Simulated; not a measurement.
# V(100) / 3 layers LiH / V(100) under bias

How does V(100) / 3 layers LiH / V(100) conduct as the bias rises, and where does the voltage fall?

Method: plane-wave DFT, PBE+D3(BJ), PAW files; relaxation of a short slab with its lowest layers held; PAW set soft_1, in the first sound run; inputs show where later runs differ.

### Step 1. Set-up

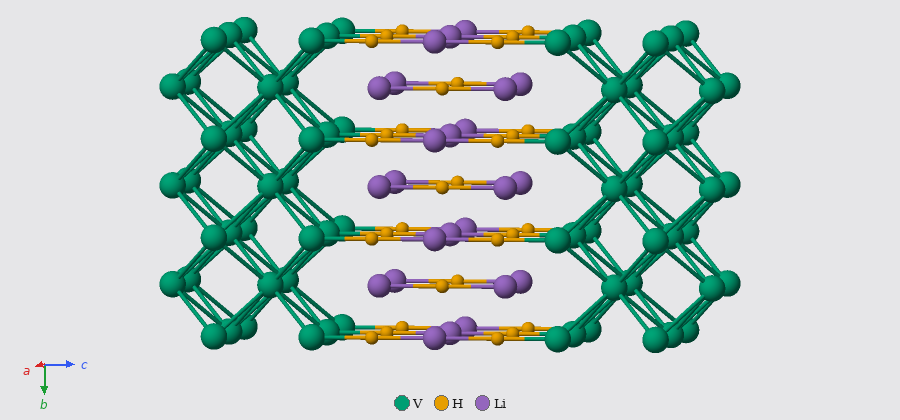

The cell as given, from the side, with the c axis across the page (vanadium teal, hydrogen orange, lithium purple). 2×3×1 cells are drawn. Some periodic images of atoms are drawn too.

The cell holds 14 atoms: 8 V, 3 H and 3 Li. Cell: a = 3.026 Å, b = 3.026 Å, c = 31.694 Å, α = 90.0°, β = 90.0°, γ = 90.0°. It derives from LiH and V. Vacuum lies along c.

### Step 2. Relaxing the junction's middle

The distances at the junction aren't known in advance. A short slab of four layers a side finds them cheaply; its lowest layers are held. D3(BJ) dispersion is added in case the barrier binds weakly; it also acts between the metal's atoms, where it tends to overbind.

File input.yaml:

```yaml
crystal:
  lattice:
    - [3.026, 0.0, 0.0]
    - [0.0, 3.026, 0.0]
    - [0.0, 0.0, 31.6941971879]
  atoms:
    - { symbol: V, position: [0.5, 0.5, 0.1893091017] }
    - { symbol: V, position: [0.0, 0.0, 0.2370465469] }
    - { symbol: V, position: [0.5, 0.5, 0.2847839921] }
    - { symbol: V, position: [0.0, 0.0, 0.3325214372] }
    - { symbol: H, position: [0.0, 0.0, 0.3912166117] }
    - { symbol: Li, position: [0.5, 0.5, 0.3912166117] }
    - { symbol: H, position: [0.5, 0.5, 0.4526727246] }
    - { symbol: Li, position: [0.0, 0.0, 0.4526727246] }
    - { symbol: H, position: [0.0, 0.0, 0.5141288374] }
    - { symbol: Li, position: [0.5, 0.5, 0.5141288374] }
    - { symbol: V, position: [0.0, 0.0, 0.5728240119] }
    - { symbol: V, position: [0.5, 0.5, 0.6205614571] }
    - { symbol: V, position: [0.0, 0.0, 0.6682989022] }
    - { symbol: V, position: [0.5, 0.5, 0.7160363474] }
kpoints:
  mp_grid: { grid: [8, 8, 1] }
hamiltonian:
  xc: pbe
  dispersion: d3bj
  pseudopotentials: { kind: paw, paw: { folder: soft_1 } }
scf:
  occupations: { method: fermi_dirac, width: 0.1 }
relax:
  f_tol: 0.03
  max_steps: 80
  constraints: [{ sites: [0, 1] }]
output:
  write_potential: true
  write_density: true
  volumetric_format: npy
```

Command:

```console
$ dft run input.yaml --threads 4 --pin off --max-ram 15360MiB --backend cpu --events-out ev --progress --plain --runs-dir out
```

Numbers of over 12 decimals in the logs are rounded to 6 here.

The log of the run:

```text
Warning: crystal.symmetry: narrowed to the stabiliser of the relax constraints — unitary ops 16 → 8; lowered at sites 0, 1, 12, 13 (the operations that carried what is held of a site onto what its image site leaves free; the constrained walk keeps no symmetry that its constraints do not admit)
Engine: dft, aarch64-unknown-linux-gnu
Pseudopotentials: kind: paw
Pseudopotential: V, paw, valence charge 13, recommended cutoff 420 eV (normal), soft_1/V.paw
Pseudopotential: H, paw, valence charge 1, recommended cutoff 420 eV (normal), soft_1/H.paw
Pseudopotential: Li, paw, valence charge 3, recommended cutoff 420 eV (normal), soft_1/Li.paw
Functional definition: PBE
  parameter kappa = 0.804
  parameter beta = 0.066725
  exchange = pbe_x(kappa = kappa, mu = beta*pi^2/3)
  correlation = pbe_c(beta = beta)
Crystal: 14 atoms, lattice volume = 290.213 Å³
Basis set: ecut = 420 eV, 5569 PW (Γ), exchange–correlation on 48×48×432 points (8 copies of the dense FFT grid, shifted against one another)
Bands: 72, of which v1, the nominal top of the filled ones, is band 58 counted from 1 (57 counted from 0)
Symmetry: 8 space group operations
k-points: 15 of 64
Non-local potential: V, projectors of the file, l = 0: 3, l = 1: 2, l = 2: 3, l = 3: 1
Non-local potential: H, projectors of the file, l = 0: 2, l = 1: 1
Non-local potential: Li, projectors of the file, l = 0: 3, l = 1: 2, l = 2: 1
PAW form: soft (Blöchl's): semilocal exchange-correlation on the pseudo side does not see the compensation charge
PAW one-centre angular grid: V, 590 points (default); XC on 64 Gauss nodes
PAW one-centre angular grid: H, 110 points (default); XC on 64 Gauss nodes
PAW one-centre angular grid: Li, 110 points (default); XC on 96 Gauss nodes
Initial density: superposition of atomic densities (neutral atoms: chi_scale 0, normalization atom)
Initial wavefunctions: pseudopotential atomic-orbital guess
Functional: x = pbe(κ = 0.804, μ = 0.219515), c = pbe(β = 0.066725)
SCF iter   1: F=—  HF=-23973.319869 eV  |F-HF|=—  |Δ(HF+E_count)|=         —  Δρ=9.58e-2  dr2=1.76e2  ethr=3.10e-3  ⟨swp⟩=9.5  Hψ=4675  notcnv=0
preconditioner: auto → LDOS  [metal: Δε(μ)=0.032 eV  Ē_g=3.755 eV  σ=0.100 eV  W_gap=0.08  n_scr=66 (ndim 8)  ℏωp=14.8 eV  f_vac=0.356  D(μ)=12.79/eV (n_scr^D=104)  β→1.0]
SCF iter   2: F=—  HF=-24014.978327 eV  |F-HF|=—  |Δ(HF+E_count)|=    4.17e1  Δρ=3.31e-1  dr2=3.24e3  ethr=3.10e-3  ⟨swp⟩=15.4  Hψ=11288  notcnv=0  defer=5  recentre
SCF iter   3: F=—  HF=-23967.548789 eV  |F-HF|=—  |Δ(HF+E_count)|=    4.74e1  Δρ=7.16e-2  dr2=1.05e2  ethr=3.10e-3  ⟨swp⟩=13.3  Hψ=6276  notcnv=1  defer=14
SCF iter   4: F=—  HF=-23965.354447 eV  |F-HF|=—  |Δ(HF+E_count)|=    2.19e0  Δρ=2.78e-2  dr2=9.77e0  ethr=3.10e-3  ⟨swp⟩=10.1  Hψ=3869  notcnv=0  defer=13
SCF iter   5: F=—  HF=-23964.057259 eV  |F-HF|=—  |Δ(HF+E_count)|=    1.30e0  Δρ=2.33e-2  dr2=8.68e0  ethr=3.10e-3  ⟨swp⟩=3.7  Hψ=1869  notcnv=0  defer=1
SCF iter   6: F=—  HF=-23963.640620 eV  |F-HF|=—  |Δ(HF+E_count)|=   4.17e-1  Δρ=8.00e-3  dr2=6.43e-1  ethr=3.10e-3  ⟨swp⟩=3.0  Hψ=1301  notcnv=0  defer=2
SCF iter   7: F=—  HF=-23967.284600 eV  |F-HF|=—  |Δ(HF+E_count)|=    3.64e0  Δρ=3.23e-2  dr2=1.53e2  ethr=5.55e-4  ⟨swp⟩=12.7  Hψ=5809  notcnv=0  defer=7  recentre
SCF iter   8: F=—  HF=-23965.282876 eV  |F-HF|=—  |Δ(HF+E_count)|=    2.00e0  Δρ=2.07e-2  dr2=4.52e1  ethr=5.55e-4  ⟨swp⟩=7.9  Hψ=2074  notcnv=0  defer=6
SCF iter   9: F=—  HF=-23963.606790 eV  |F-HF|=—  |Δ(HF+E_count)|=    1.68e0  Δρ=2.14e-3  dr2=2.92e-1  ethr=5.55e-4  ⟨swp⟩=6.5  Hψ=2516  notcnv=0  defer=5
SCF iter  10: F=—  HF=-23963.630085 eV  |F-HF|=—  |Δ(HF+E_count)|=   2.33e-2  Δρ=1.45e-3  dr2=1.65e-1  ethr=2.52e-4  ⟨swp⟩=2.1  Hψ=1268  notcnv=0  defer=2
SCF iter  11: F=—  HF=-23963.634222 eV  |F-HF|=—  |Δ(HF+E_count)|=   4.14e-3  Δρ=8.31e-4  dr2=1.37e-1  ethr=1.43e-4  ⟨swp⟩=1.5  Hψ=1101  notcnv=0  defer=1
SCF iter  12: F=—  HF=-23963.626578 eV  |F-HF|=—  |Δ(HF+E_count)|=   7.64e-3  Δρ=6.98e-4  dr2=1.20e-1  ethr=1.18e-4  ⟨swp⟩=1.3  Hψ=1106  notcnv=0  defer=1
SCF iter  13: F=—  HF=-23963.608465 eV  |F-HF|=—  |Δ(HF+E_count)|=   1.81e-2  Δρ=6.20e-4  dr2=6.75e-2  ethr=1.04e-4  ⟨swp⟩=1.5  Hψ=1090  notcnv=0  defer=1
SCF iter  14: F=—  HF=-23963.597088 eV  |F-HF|=—  |Δ(HF+E_count)|=   1.14e-2  Δρ=5.68e-4  dr2=5.63e-2  ethr=5.82e-5  ⟨swp⟩=1.5  Hψ=1133  notcnv=0
SCF iter  15: F=—  HF=-23963.590095 eV  |F-HF|=—  |Δ(HF+E_count)|=   6.99e-3  Δρ=5.79e-4  dr2=3.81e-2  ethr=4.85e-5  ⟨swp⟩=1.2  Hψ=1107  notcnv=0
SCF iter  16: F=—  HF=-23963.582155 eV  |F-HF|=—  |Δ(HF+E_count)|=   7.94e-3  Δρ=7.27e-4  dr2=2.22e-2  ethr=3.29e-5  ⟨swp⟩=1.5  Hψ=1151  notcnv=0
SCF iter  17: F=—  HF=-23963.577540 eV  |F-HF|=—  |Δ(HF+E_count)|=   4.61e-3  Δρ=6.12e-4  dr2=8.26e-3  ethr=1.92e-5  ⟨swp⟩=1.7  Hψ=1142  notcnv=0
SCF iter  18: F=—  HF=-23963.572271 eV  |F-HF|=—  |Δ(HF+E_count)|=   5.27e-3  Δρ=3.08e-4  dr2=7.93e-4  ethr=7.12e-6  ⟨swp⟩=2.2  Hψ=1402  notcnv=0
SCF iter  19: F=—  HF=-23963.573527 eV  |F-HF|=—  |Δ(HF+E_count)|=   1.26e-3  Δρ=1.85e-4  dr2=1.93e-4  ethr=6.83e-7  ⟨swp⟩=2.7  Hψ=1472  notcnv=0
SCF iter  20: F=—  HF=-23963.573629 eV  |F-HF|=—  |Δ(HF+E_count)|=   1.02e-4  Δρ=1.17e-4  dr2=7.92e-5  ethr=1.67e-7  ⟨swp⟩=2.3  Hψ=1457  notcnv=0
SCF iter  21: F=—  HF=-23963.573634 eV  |F-HF|=—  |Δ(HF+E_count)|=   4.81e-6  Δρ=6.33e-5  dr2=2.80e-5  ethr=6.83e-8  ⟨swp⟩=2.1  Hψ=1448  notcnv=0
SCF iter  22: F=-23963.573631 eV  HF=-23963.573634 eV  |F-HF|=3.31e-6  |Δ(HF+E_count)|=   1.98e-7  Δρ=2.71e-5  dr2=4.78e-6  ethr=1.94e-8  ⟨swp⟩=15.0  Hψ=10776  notcnv=0
SCF 1 converged in 22 iterations: F = -23963.573631 eV  dr2 = 4.78e-6
  Residual-converged pass: ⟨swp⟩=1.7  Hψ=1366  notcnv=0  max |occ|·‖R‖ = 7.1e-9 eV (tolerance 1.0e-8 eV)  dr2=4.78e-6  dr2_onsite=3.10e-7  max |Δocc| = 5.7e-9
  greatest PAW one-centre occupation: 1.000 electrons in one spin orbital (limit 2), on the Li atom at site 5 (counted from 0), in its partial waves of l = 0
relax step   1: F+E_penalty+E_count = -23963.57363101 eV  Δ(F+E_penalty+E_count) = +0.000e0 eV  max|allowed force component| = 1.108e0 eV/Å  Δτ_max = 0.0000 Å  (22 SCF iters, dr2 threshold 2.25e-5 eV, accepted)
Initial density: handed on by an earlier stage of this run
Initial wavefunctions: those handed on with the density
SCF iter   1: F=—  HF=-23964.208228 eV  |F-HF|=—  |Δ(HF+E_count)|=         —  Δρ=2.95e-2  dr2=1.08e1  ethr=3.10e-3  ⟨swp⟩=9.3  Hψ=3507  notcnv=0
preconditioner: auto → LDOS  [metal: Δε(μ)=0.027 eV  Ē_g=3.149 eV  σ=0.100 eV  W_gap=0.07  n_scr=66 (ndim 8)  ℏωp=14.8 eV  f_vac=0.374  D(μ)=14.39/eV (n_scr^D=134)  β→1.0]
[...]
SCF iter   1: F=—  HF=-23964.262664 eV  |F-HF|=—  |Δ(HF+E_count)|=         —  Δρ=3.17e-2  dr2=2.86e1  ethr=3.10e-3  ⟨swp⟩=4.8  Hψ=2838  notcnv=0
preconditioner: auto → LDOS  [metal: Δε(μ)=0.013 eV  Ē_g=3.195 eV  σ=0.100 eV  W_gap=0.03  n_scr=66 (ndim 8)  ℏωp=14.8 eV  f_vac=0.381  D(μ)=15.73/eV (n_scr^D=166)  β→1.0]
SCF iter   2: F=—  HF=-23963.974245 eV  |F-HF|=—  |Δ(HF+E_count)|=   2.88e-1  Δρ=1.31e-2  dr2=1.45e0  ethr=3.10e-3  ⟨swp⟩=2.5  Hψ=1376  notcnv=0
SCF iter   3: F=—  HF=-23963.954930 eV  |F-HF|=—  |Δ(HF+E_count)|=   1.93e-2  Δρ=9.14e-3  dr2=5.09e-1  ethr=1.25e-3  ⟨swp⟩=2.6  Hψ=1487  notcnv=0
SCF iter   4: F=—  HF=-23963.928747 eV  |F-HF|=—  |Δ(HF+E_count)|=   2.62e-2  Δρ=1.62e-3  dr2=4.31e-2  ethr=4.39e-4  ⟨swp⟩=2.2  Hψ=1495  notcnv=0
SCF iter   5: F=—  HF=-23963.929092 eV  |F-HF|=—  |Δ(HF+E_count)|=   3.45e-4  Δρ=5.54e-4  dr2=3.06e-3  ethr=3.71e-5  ⟨swp⟩=1.8  Hψ=1173  notcnv=0
SCF iter   6: F=—  HF=-23963.929436 eV  |F-HF|=—  |Δ(HF+E_count)|=   3.45e-4  Δρ=1.53e-4  dr2=1.56e-4  ethr=2.63e-6  ⟨swp⟩=2.0  Hψ=1418  notcnv=0
SCF iter   7: F=—  HF=-23963.929447 eV  |F-HF|=—  |Δ(HF+E_count)|=   1.05e-5  Δρ=1.09e-4  dr2=6.04e-5  ethr=1.34e-7  ⟨swp⟩=2.2  Hψ=1494  notcnv=0
SCF iter   8: F=-23963.929445 eV  HF=-23963.929449 eV  |F-HF|=3.43e-6  |Δ(HF+E_count)|=   1.73e-6  Δρ=2.57e-5  dr2=5.09e-6  ethr=1.31e-8  ⟨swp⟩=11.5  Hψ=9124  notcnv=0
SCF 3 converged in 8 iterations: F = -23963.929445 eV  dr2 = 5.09e-6
relax step   3: F+E_penalty+E_count = -23963.92944513 eV  Δ(F+E_penalty+E_count) = -8.358e-2 eV  max|allowed force component| = 2.937e-1 eV/Å  Δτ_max = 0.1939 Å  (8 SCF iters, dr2 threshold 1.52e-5 eV, accepted)
[...]
relax step   4: F+E_penalty+E_count = -23963.96374647 eV  Δ(F+E_penalty+E_count) = -3.430e-2 eV  max|allowed force component| = 3.104e-1 eV/Å  Δτ_max = 0.2000 Å  (8 SCF iters, dr2 threshold 1.71e-5 eV, accepted)
[...]
relax step   5: F+E_penalty+E_count = -23963.99134911 eV  Δ(F+E_penalty+E_count) = -2.760e-2 eV  max|allowed force component| = 1.275e-1 eV/Å  Δτ_max = 0.1949 Å  (8 SCF iters, dr2 threshold 3.41e-5 eV, accepted)
[...]
relax step   6: F+E_penalty+E_count = -23963.99692648 eV  Δ(F+E_penalty+E_count) = -5.577e-3 eV  max|allowed force component| = 6.047e-2 eV/Å  Δτ_max = 0.1227 Å  (9 SCF iters, dr2 threshold 2.74e-6 eV, accepted)
SCF iter   1: F=—  HF=-23964.002178 eV  |F-HF|=—  |Δ(HF+E_count)|=         —  Δρ=4.04e-3  dr2=4.48e-1  ethr=1.90e-3  ⟨swp⟩=2.0  Hψ=1538  notcnv=0
preconditioner: auto → LDOS  [metal: Δε(μ)=0.015 eV  Ē_g=3.177 eV  σ=0.100 eV  W_gap=0.04  n_scr=66 (ndim 8)  ℏωp=14.8 eV  f_vac=0.393  D(μ)=15.51/eV (n_scr^D=166)  β→1.0]
SCF iter   2: F=—  HF=-23963.997390 eV  |F-HF|=—  |Δ(HF+E_count)|=   4.79e-3  Δρ=1.23e-3  dr2=1.35e-2  ethr=3.86e-4  ⟨swp⟩=1.2  Hψ=1248  notcnv=0
SCF iter   3: F=—  HF=-23963.997775 eV  |F-HF|=—  |Δ(HF+E_count)|=   3.85e-4  Δρ=9.12e-4  dr2=5.58e-3  ethr=1.17e-5  ⟨swp⟩=2.0  Hψ=1307  notcnv=0
SCF iter   4: F=—  HF=-23963.997476 eV  |F-HF|=—  |Δ(HF+E_count)|=   2.99e-4  Δρ=2.09e-4  dr2=2.07e-4  ethr=4.81e-6  ⟨swp⟩=2.0  Hψ=1295  notcnv=0
SCF iter   5: F=—  HF=-23963.997483 eV  |F-HF|=—  |Δ(HF+E_count)|=   6.99e-6  Δρ=9.17e-5  dr2=4.98e-5  ethr=1.79e-7  ⟨swp⟩=2.5  Hψ=1480  notcnv=0
SCF iter   6: F=—  HF=-23963.997964 eV  |F-HF|=—  |Δ(HF+E_count)|=   4.81e-4  Δρ=2.34e-5  dr2=5.38e-6  ethr=4.29e-8  ⟨swp⟩=2.0  Hψ=1399  notcnv=0
SCF iter   7: F=—  HF=-23963.997964 eV  |F-HF|=—  |Δ(HF+E_count)|=   3.35e-7  Δρ=1.68e-5  dr2=1.53e-6  ethr=4.64e-9  ⟨swp⟩=2.2  Hψ=1441  notcnv=0
SCF iter   8: F=-23963.997964 eV  HF=-23963.997964 eV  |F-HF|=2.88e-8  |Δ(HF+E_count)|=   1.82e-8  Δρ=3.57e-6  dr2=6.63e-8  ethr=8.62e-11  ⟨swp⟩=9.6  Hψ=7870  notcnv=0
SCF 7 converged in 8 iterations: F = -23963.997964 eV  dr2 = 6.63e-8
relax step   7: F+E_penalty+E_count = -23963.99796443 eV  Δ(F+E_penalty+E_count) = -1.038e-3 eV  max|allowed force component| = 2.365e-2 eV/Å  Δτ_max = 0.0176 Å  (8 SCF iters, accepted)
NSCF: frozen V_eff on 15 k-points
the band table was solved once a step of the walk had ended and its energy, with any forces and stress, was formed, with the checks that follow a solve (5059 applications of the Hamiltonian). They found nothing against the state; the energy, forces and stress were not computed again (output.eigenvalues in the input reference)
WARN: The output density's exchange-correlation potential varies sharply where the density is thin. Do not read a vacuum level from v_tot or v_xc, or from such a field of the output density. On a cell that repeats whose density bears no net charge and no dipole along the vacuum's axis use v_es (v_loc + v_h of the components); under efield.dipole_correction with no amplitude use v_es + v_field, which holds any externa [...]
SCF converged after 8 iterations
Free energy (F): -23963.997964 eV
Harris-Foulkes:  -23963.997964 eV  (|F-HF|=2.88e-8)
Internal energy: -23963.485139 eV  (E = F + TS)
E sigma→0 (E₀):  -23963.741552 eV
Entropy (-TS):   -0.512825 eV (-36.630 meV/atom)
Fermi energy:    5.088181 eV
--- Per-component energies (eV) ---
  E_band       = -2615.050171
  E_kinetic    = 2449.120176
  E_local      = -120079.569066  (includes V_loc(G=0)·N_el)
  E_nonlocal   = 599.027430
  E_hartree    = 58697.985785
  E_xc         = -970.123696
  E_vxc        = -1228.328047  (∫ρ·V_xc dr)
  E_paw        = -9077.390006  (= ΣΔE_a)
  E_vpaw       = -1751.261362  (= ΣTr[D̂ρ^β])
  E_aug_tail   = 0.006098  (compensation charges beyond the density's cutoff)
  E_ewald      = 44422.533562
  E_disp       = -5.075422  (pairwise vdW)
  E_smearing   = -0.512825  (= −TS)
  E_closure    = -0.000000  (closes the sum)
  Σ components = -23963.997964   (vs F -23963.997964, Δ=0.00e0)
--- Forces (eV/Å), atoms counted from 1 ---
  atom   1  V     -0.00000000     0.00000000     0.92754933
  atom   2  V      0.00000000     0.00000000    -0.95257120
  atom   3  V     -0.00000000     0.00000000     0.00990306
  atom   4  V     -0.00000000     0.00000000     0.00850588
  atom   5  H     -0.00000000     0.00000000     0.00339778
  atom   6  Li    -0.00000000     0.00000000    -0.00119648
  atom   7  H     -0.00000000     0.00000000     0.00246567
  atom   8  Li     0.00000000     0.00000000    -0.00213288
  atom   9  H     -0.00000000     0.00000000     0.00472506
  atom  10  Li     0.00000000     0.00000000     0.00192527
  atom  11  V     -0.00000000     0.00000000     0.01789050
  atom  12  V     -0.00000000     0.00000000    -0.00460355
  atom  13  V      0.00000000     0.00000000    -0.02364599
  atom  14  V     -0.00000000     0.00000000     0.00771590
  max |Σ_I F_I| component: 7.16e-5 eV/Å
--- Band table (eV; the first three rows and the last of 15) ---
  k-point 0: bands = [... 54 lower, 5.2285, 5.2628, 5.2628, 5.4350, 5.4350, 5.4772, 5.4772, 5.4947, ... 10 higher]
  k-point 1: bands = [... 54 lower, 4.9826, 5.0472, 5.1297, 5.2418, 5.5009, 5.5089, 5.5293, 5.5706, ... 10 higher]
  k-point 2: bands = [... 54 lower, 4.5715, 4.5874, 4.9855, 5.0913, 5.2543, 5.3851, 5.4270, 5.5781, ... 10 higher]
  k-point 14: bands = [... 54 lower, 4.2516, 4.2516, 4.2993, 4.2993, 5.4356, 5.4356, 5.8470, 5.8470, ... 10 higher]
--- Relaxed structure (7 steps of the walk, 7 accepted, 0 SCFs on fresh bases) ---
  F+E_penalty+E_count = -23963.99796443 eV   max|allowed force component| = 2.365e-2 eV/Å
  atoms:
    - { symbol: V, position: [0.5, 0.5, 0.189309] }
    - { symbol: V, position: [0.0, 0.0, 0.237047] }
    - { symbol: V, position: [0.5, 0.5, 0.283154] }
    - { symbol: V, position: [0, 0.0, 0.324206] }
    - { symbol: H, position: [0, 0.0, 0.383355] }
    - { symbol: Li, position: [0.5, 0.5, 0.383651] }
    - { symbol: H, position: [0.5, 0.5, 0.442333] }
    - { symbol: Li, position: [0, 0.0, 0.442344] }
    - { symbol: H, position: [0, 0.0, 0.501342] }
    - { symbol: Li, position: [0.5, 0.5, 0.501023] }
    - { symbol: V, position: [0, 0.0, 0.560447] }
    - { symbol: V, position: [0.5, 0.5, 0.601347] }
    - { symbol: V, position: [0, 0.0, 0.649046] }
    - { symbol: V, position: [0.5, 0.5, 0.690012] }
```

The job ended after 86 s (4 threads of Arm Neoverse V1, shared host; peak memory 0.86 GiB).

This run has no spin polarisation, although V can carry a moment.

Step by step:

```csv
step,energy less that of the first step (eV),largest force component (eV/Å)
1,0.0000,1.1081
2,-0.2722,0.4937
3,-0.3558,0.2937
4,-0.3901,0.3104
5,-0.4177,0.1275
6,-0.4233,0.0605
7,-0.4243,0.0236
```

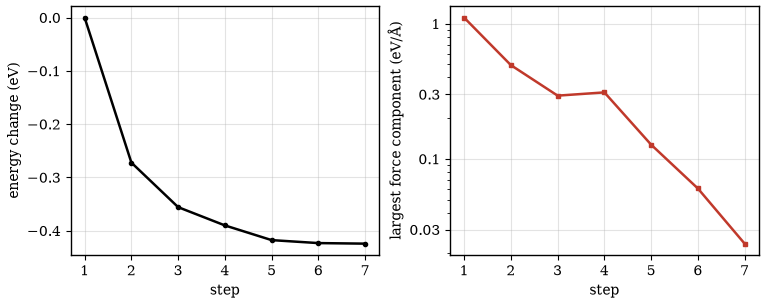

Energy and largest force along the relaxation.

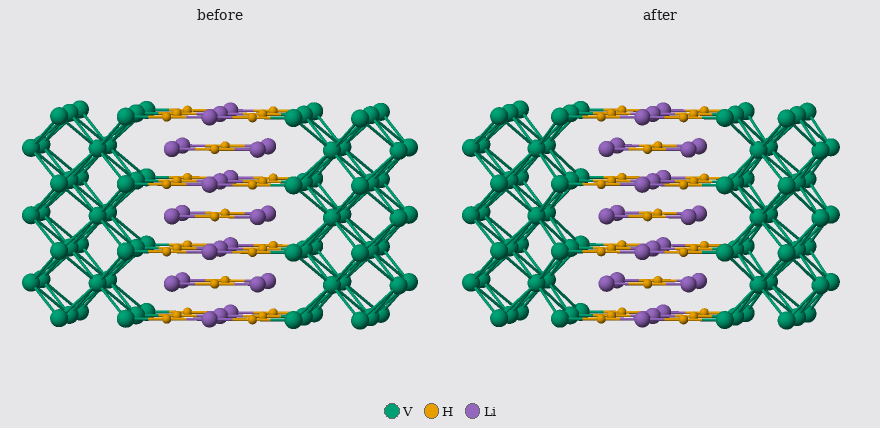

The structure before and after the relaxation, drawn at the same scale.

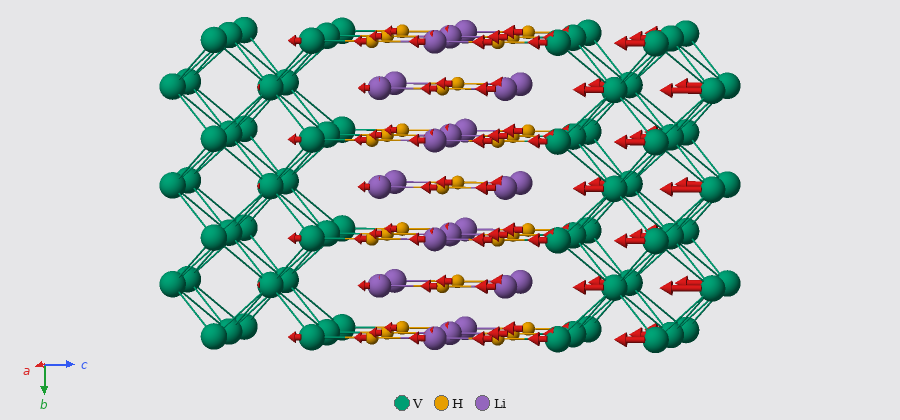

Displacements in the relaxation, exaggerated; the longest in the cell stands for 0.82 Å. 2×3×1 cells are drawn. Some periodic images of atoms are drawn too.

The atoms that moved most (Å):

```csv
atom,dx,dy,dz,length
V14,0.000,0.000,-0.825,0.825
V13,0.000,0.000,-0.610,0.610
V12,0.000,0.000,-0.609,0.609
Li10,0.000,0.000,-0.415,0.415
H9,0.000,0.000,-0.405,0.405
V11,0.000,0.000,-0.392,0.392
H7,0.000,0.000,-0.328,0.328
Li8,0.000,0.000,-0.327,0.327
```

Final coordinates:

```cif
data_structure
_symmetry_space_group_name_H-M 'P 1'
_symmetry_Int_Tables_number 1
_cell_length_a 3.0260
_cell_length_b 3.0260
_cell_length_c 31.6942
_cell_angle_alpha 90.000
_cell_angle_beta 90.000
_cell_angle_gamma 90.000
_cell_volume 290.21
loop_
_atom_site_label
_atom_site_type_symbol
_atom_site_fract_x
_atom_site_fract_y
_atom_site_fract_z
_atom_site_occupancy
V1 V 0.50000 0.50000 0.18931 1
V2 V 0.00000 0.00000 0.23705 1
V3 V 0.50000 0.50000 0.28315 1
V4 V 0.00000 0.00000 0.32421 1
H5 H 0.00000 0.00000 0.38335 1
Li6 Li 0.50000 0.50000 0.38365 1
H7 H 0.50000 0.50000 0.44233 1
Li8 Li 0.00000 0.00000 0.44234 1
H9 H 0.00000 0.00000 0.50134 1
Li10 Li 0.50000 0.50000 0.50102 1
V11 V 0.00000 0.00000 0.56045 1
V12 V 0.50000 0.50000 0.60135 1
V13 V 0.00000 0.00000 0.64905 1
V14 V 0.50000 0.50000 0.69001 1
```

Numbers from this step:

* free energy: -23963.9980 eV
* energy at zero smearing: -23963.7416 eV
* Fermi energy: 5.088 eV

The largest force component on a free atom ends at 0.024 eV/Å, under the tolerance of 0.03, after 7 steps.

(Part 1 of 2 ends here.)

[Logs are printed without paths, hosts, clocks, repeated set-up lines and the standing remarks that a program may print on its own settings, such as how far it seeks lower states.]

[Hosts, paths, dates, database ids (printed as entryN), source tags and the programs' standing remarks are cut or masked in the printed files.]
